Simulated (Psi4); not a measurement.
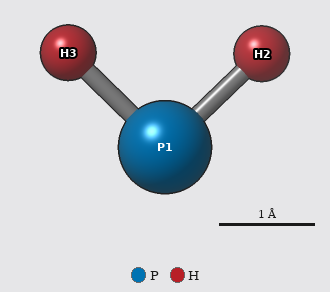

The input geometry (ball-and-stick view, seen on its broad side; atoms are numbered from 1 in the order of the input). Bond lengths as drawn: H–P 1.42 Å.

**Run report: PH2, property calculation**

PH2, multiplicity 2, SMILES [PH2], computed with PBE0/6-311+G**, UKS (Psi4 1.11).

The geometry comes from this level: PBE0-D4/def2-TZVP.

Input file (job.dat):
```
memory 1600 mb

molecule molecule1 {
  0 2
  P      0.525730    -0.309370     0.258210
  H      0.114640     1.051490     0.176750
  H     -0.640370    -0.742120    -0.434970
  symmetry c1
}

set globals {
  basis 6-311+G**
  reference uks
  puream true
  scf_type pk
  dft_radial_points 99
  dft_spherical_points 590
  d_convergence 1e-08
  e_convergence 1e-08
  maxiter 100
}

e_tot, wfn = energy("pbe0", return_wfn=True)
oeprop(wfn, "DIPOLE", "QUADRUPOLE", "MULLIKEN_CHARGES", "LOWDIN_CHARGES")
```

Hardware: 1 thread of Intel Xeon @ 2.70GHz, 189 GiB of memory available, shared host.

Launch command:
```bash
psi4 job.dat job.out -n 1
```

What the program printed:
```
Psi4 1.11 release

   => Loading Basis Set <=

    Name: 6-311+G**
    Role: ORBITAL
    Keyword: BASIS

         ---------------------------------------------------------
                                   SCF
                              UKS Reference
                        1 Threads,   1525 MiB Core
         ---------------------------------------------------------

  ==> Geometry <==

    Molecular point group: c1
    Full point group: Cs

    Geometry (in Angstrom), charge = 0, multiplicity = 2:

       Center              X                  Y                   Z               Mass
    ------------   -----------------  -----------------  -----------------  -----------------
         P            0.053614617855    -0.028479080035    -0.000000000000    30.973761998420
         H           -0.345407113057     1.338397767951    -0.000000000000     1.007825032230
         H           -1.302345582071    -0.463142422308     0.000000000000     1.007825032230

  Running in c1 symmetry.

  Rotational constants: A =      9.02270  B =      8.03923  C =      4.25131 [cm^-1]
  Rotational constants: A = 270493.81723  B = 241010.12787  C = 127451.11763 [MHz]
  Nuclear repulsion =   11.408385682516982

  Charge       = 0
  Multiplicity = 2
  Electrons    = 17
  Nalpha       = 9
  Nbeta        = 8

  ==> Algorithm <==

  SCF Algorithm Type is PK.
  DIIS enabled.
  MOM disabled.
  Fractional occupation disabled.
  Guess Type is SAD.
  Energy threshold   = 1.00e-08
  Density threshold  = 1.00e-08
  Integral threshold = 1.00e-12

  ==> Primary Basis <==

  Basis Set: 6-311+G**
    Blend: 6-311+G**
    Number of shells: 22
    Number of basis functions: 42
    Number of Cartesian functions: 43
    Spherical Harmonics?: true
    Max angular momentum: 2

  ==> DFT Potential <==

   => LibXC <=

    Version 7.1.2

   => Composite Functional: PBE0 <=

    PBE0 Hyb-GGA Exchange-Correlation Functional

    Deriv               =              1
    GGA                 =           TRUE
    Meta                =          FALSE

    Exchange Hybrid     =           TRUE
    MP2 Hybrid          =          FALSE

   => Exchange Functionals <=

    0.7500   Perdew, Burke & Ernzerhof

   => Exact (HF) Exchange <=

    0.2500               HF

   => Correlation Functionals <=

    1.0000   Perdew, Burke & Ernzerhof

   => LibXC Density Thresholds  <==

    XC_HYB_GGA_XC_PBEH:  1.00E-15

   => Molecular Quadrature <=

    Radial Scheme          =       TREUTLER
    Pruning Scheme         =           NONE
    Nuclear Scheme         =       TREUTLER

    Blocking Scheme        =         OCTREE
    BS radius alpha        =              1
    Pruning alpha          =              1
    Radial Points          =             99
    Spherical Points       =            590
    Total Points           =         170863
    Total Blocks           =           1325
    Max Points             =            255
    Max Functions          =             42
    Weights Tolerance      =       1.00E-15

  ==> Integral Setup <==

  Using in-core PK algorithm.
   Calculation information:
      Number of atoms:                   3
      Number of AO shells:              22
      Number of primitives:             37
      Number of atomic orbitals:        43
      Number of basis functions:        42

      Integral cutoff                 1.00e-12
      Number of threads:                 1

  Performing in-core PK
  Using 816312 doubles for integral storage.
  We computed 32131 shell quartets total.
  Whereas there are 32131 unique shell quartets.

  ==> DiskJK: Disk-Based J/K Matrices <==

    J tasked:                  Yes
    K tasked:                  Yes
    wK tasked:                  No
    Memory [MiB]:              961
    Schwarz Cutoff:          1E-12

  Cached 100.0% of DFT collocation blocks in 0.178 [GiB].

  Minimum eigenvalue in the overlap matrix is 1.8098068000E-02.
  Reciprocal condition number of the overlap matrix is 3.7163810325E-03.
    Using symmetric orthogonalization.

  ==> Pre-Iterations <==

  SCF Guess: Superposition of Atomic Densities via on-the-fly atomic UHF (no occupation information).

   -------------------------
    Irrep   Nso     Nmo
   -------------------------
     A         42      42
   -------------------------
    Total      42      42
   -------------------------

  ==> Iterations <==

                        Total Energy        Delta E     RMS |[F,P]|

   @UKS iter SAD:  -342.04042255554390   -3.42040e+02   0.00000e+00
   @UKS iter   1:  -342.34511327129945   -3.04691e-01   8.47762e-03 ADIIS/DIIS
   @UKS iter   2:  -342.36251039677825   -1.73971e-02   5.37638e-03 ADIIS/DIIS
   @UKS iter   3:  -342.37676361815937   -1.42532e-02   3.63481e-04 ADIIS/DIIS
   @UKS iter   4:  -342.37692139201363   -1.57774e-04   9.88299e-05 DIIS
   @UKS iter   5:  -342.37693625933832   -1.48673e-05   1.47897e-05 DIIS
   @UKS iter   6:  -342.37693684978007   -5.90442e-07   4.70260e-06 DIIS
   @UKS iter   7:  -342.37693691175679   -6.19767e-08   1.38633e-06 DIIS
   @UKS iter   8:  -342.37693691883703   -7.08025e-09   2.78585e-07 DIIS
   @UKS iter   9:  -342.37693691914450   -3.07466e-10   3.78694e-08 DIIS
   @UKS iter  10:  -342.37693691914984   -5.34328e-12   3.74400e-09 DIIS
  Energy and wave function converged.

  ==> Post-Iterations <==

   Electrons on quadrature grid:
      Nalpha   =    9.0000000679 ; deviation = 6.794e-08
      Nbeta    =    8.0000000449 ; deviation = 4.495e-08
      Ntotal   =   17.0000001129 ; deviation = 1.129e-07

   @Spin Contamination Metric:   4.772891677E-03
   @S^2 Expected:                7.500000000E-01
   @S^2 Observed:                7.547728917E-01
   @S   Expected:                5.000000000E-01
   @S   Observed:                5.000000000E-01

    Orbital Energies [Eh]
    ---------------------

    Alpha Occupied:

       1A    -77.219485     2A     -6.622084     3A     -4.763692
       4A     -4.756100     5A     -4.753037     6A     -0.659667
       7A     -0.402482     8A     -0.323172     9A     -0.266096

    Alpha Virtual:

      10A      0.005037    11A      0.024709    12A      0.046580
      13A      0.049886    14A      0.051061    15A      0.089615
      16A      0.280091    17A      0.289221    18A      0.299086
      19A      0.347116    20A      0.398722    21A      0.526470
      22A      0.594611    23A      0.607182    24A      0.619406
      25A      0.812881    26A      0.905225    27A      1.350204
      28A      1.402680    29A      1.446991    30A      1.459687
      31A      1.594249    32A      1.597538    33A      1.658937
      34A      2.012544    35A      2.114614    36A      2.552542
      37A      2.585600    38A      6.905442    39A     13.892570
      40A     13.950885    41A     13.951330    42A    163.211614

    Beta Occupied:

       1A    -77.214791     2A     -6.617321     3A     -4.753155
       4A     -4.750418     5A     -4.747341     6A     -0.624999
       7A     -0.395921     8A     -0.306782

    Beta Virtual:

       9A     -0.115278    10A      0.014490    11A      0.031428
      12A      0.050288    13A      0.054338    14A      0.067329
      15A      0.114176    16A      0.284658    17A      0.295613
      18A      0.333694    19A      0.352198    20A      0.419096
      21A      0.545926    22A      0.601314    23A      0.658690
      24A      0.669591    25A      0.866806    26A      0.909351
      27A      1.348107    28A      1.410704    29A      1.462299
      30A      1.464959    31A      1.607609    32A      1.635116
      33A      1.666225    34A      2.015310    35A      2.118056
      36A      2.552950    37A      2.587348    38A      6.916851
      39A     13.914969    40A     13.955360    41A     13.955383
      42A    163.215906

    Final Occupation by Irrep:
              A
    DOCC [     8 ]
    SOCC [     1 ]
    NA   [     9 ]
    NB   [     8 ]

  @UKS Final Energy:  -342.37693691914984

   => Energetics <=

    Nuclear Repulsion Energy =             11.4083856825169825
    One-Electron Energy =                -495.6659266613144155
    Two-Electron Energy =                 159.8604076437688377
    DFT Exchange-Correlation Energy =     -17.9798035841212496
    Empirical Dispersion Energy =           0.0000000000000000
    VV10 Nonlocal Energy =                  0.0000000000000000
    Total Energy =                       -342.3769369191498413

  UHF NO Occupations:
  HONO-2 :    7  A 1.9996605
  HONO-1 :    8  A 1.9980616
  HONO-0 :    9  A 1.0000000
  LUNO+0 :   10  A 0.0019384
  LUNO+1 :   11  A 0.0003395
  LUNO+2 :   12  A 0.0001099
  LUNO+3 :   13  A 0.0000004

Computation Completed

Properties will be evaluated at   0.000000,   0.000000,   0.000000 [a0]

Properties computed using the SCF density matrix

 Multipole Moments:

 ------------------------------------------------------------------------------------
     Multipole            Electronic (a.u.)      Nuclear  (a.u.)        Total (a.u.)
 ------------------------------------------------------------------------------------

 L = 1.  Multiply by 2.5417464519 to convert [e a0] to [Debye]
 Dipole X            :          1.2919016           -1.5940472           -0.3021455
 Dipole Y            :         -0.6862360            0.8467280            0.1604919
 Dipole Z            :          0.0000000            0.0000000            0.0000000
 Magnitude           :                                                    0.3421251

 ------------------------------------------------------------------------------------

	total time  =          5 seconds =       0.08 minutes

Properties will be evaluated at   0.000000,   0.000000,   0.000000 [a0]
OEProp: No title given, name of density matrix used for the following properties is 'SCF alpha density'

 Multipole Moments:

 ------------------------------------------------------------------------------------
     Multipole            Electronic (a.u.)      Nuclear  (a.u.)        Total (a.u.)
 ------------------------------------------------------------------------------------

 L = 1.  Multiply by 2.5417464519 to convert [e a0] to [Debye]
 Dipole X            :          1.2919016           -1.5940472           -0.3021455
 Dipole Y            :         -0.6862360            0.8467280            0.1604919
 Dipole Z            :          0.0000000            0.0000000            0.0000000
 Magnitude           :                                                    0.3421251

 L = 2.  Multiply by 1.3450342976 to convert [e a0^2] to [Debye ang]
 Quadrupole XX       :        -17.9907459            6.6369240          -11.3538219
 Quadrupole XY       :          0.0387838            0.4212998            0.4600836
 Quadrupole XZ       :          0.0000000           -0.0000000            0.0000000
 Quadrupole YY       :        -17.9383756            7.2063208          -10.7320548
 Quadrupole YZ       :          0.0000000           -0.0000000            0.0000000
 Quadrupole ZZ       :        -11.2617519            0.0000000          -11.2617519
 Traceless XX        :         -2.2604547            2.0225090           -0.2379457
 Traceless YY        :         -2.2080845            2.5919059            0.3838214
 Traceless ZZ        :          4.4685393           -4.6144149           -0.1458757

 ------------------------------------------------------------------------------------
  Mulliken Charges: (a.u.)
   Center  Symbol    Alpha    Beta     Spin     Total
       1     P     8.03602  6.94690  1.08913  0.01708
       2     H     0.48199  0.52655 -0.04456 -0.00854
       3     H     0.48199  0.52655 -0.04456 -0.00854

   Total alpha =  9.00000, Total beta =  8.00000, Total charge = -0.00000

  Lowdin Charges: (a.u.)
   Center  Symbol    Alpha    Beta     Spin     Total
       1     P     7.92277  6.89893  1.02384  0.17830
       2     H     0.53862  0.55053 -0.01192 -0.08915
       3     H     0.53862  0.55053 -0.01192 -0.08915

  Total alpha =  9.00000, Total beta =  8.00000, Total charge =  0.00000

    Psi4 run time: 0:00:06.22
```

Summary:

| quantity | value |
| --- | --- |
| outcome | converged |
| total energy | −342.376937 hartree |
| basis functions | 42 |
| ⟨S²⟩ | 0.755 |
| dipole moment | 0.87 D |
| wall time | 7.8 s |
| peak memory | 0.4 GiB |
